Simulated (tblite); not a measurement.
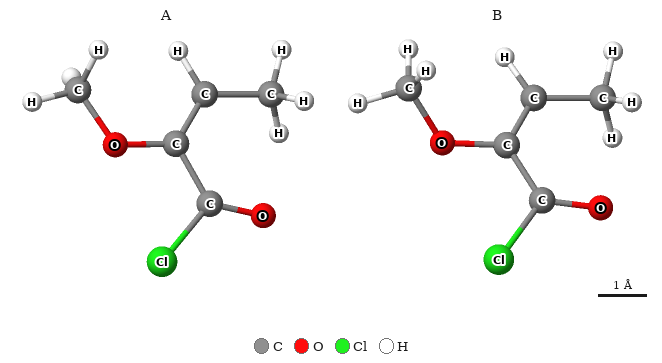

Two geometries of C5H7ClO2, drawn at one scale. One is the start of a relaxation, the other its converged end. A ball-and-stick model, seen at a tilt.

All numbers below come from GFN2-xTB geometry optimisation, gas phase (tblite). 

Q: Which geometry has the lower energy?

A: Structure A is the relaxed one. The atom that moves furthest after the best rigid fit is an H atom (0.74 Å). Largest moves by element: H 0.74 Å, O 0.45 Å, C 0.26 Å, Cl 0.20 Å. Near-neighbour distances that change, for instance: C–O 1.254 → 1.192 Å, C–H 1.121 → 1.086 Å, C–H 1.106 → 1.080 Å, C–C 1.323 → 1.347 Å. Bond angles that change, for instance: C–C–O 118.4° → 126.0°, C–O–C 124.8° → 118.6°, O–C–C 118.9° → 113.1°. Among other motions, groups turn about C–O by about 40°. After 76 geometry steps the energy has fallen by 0.555 eV. Cost: 0.58 s on 1 thread of AMD EPYC 7R43 64-Core Processor (shared host).
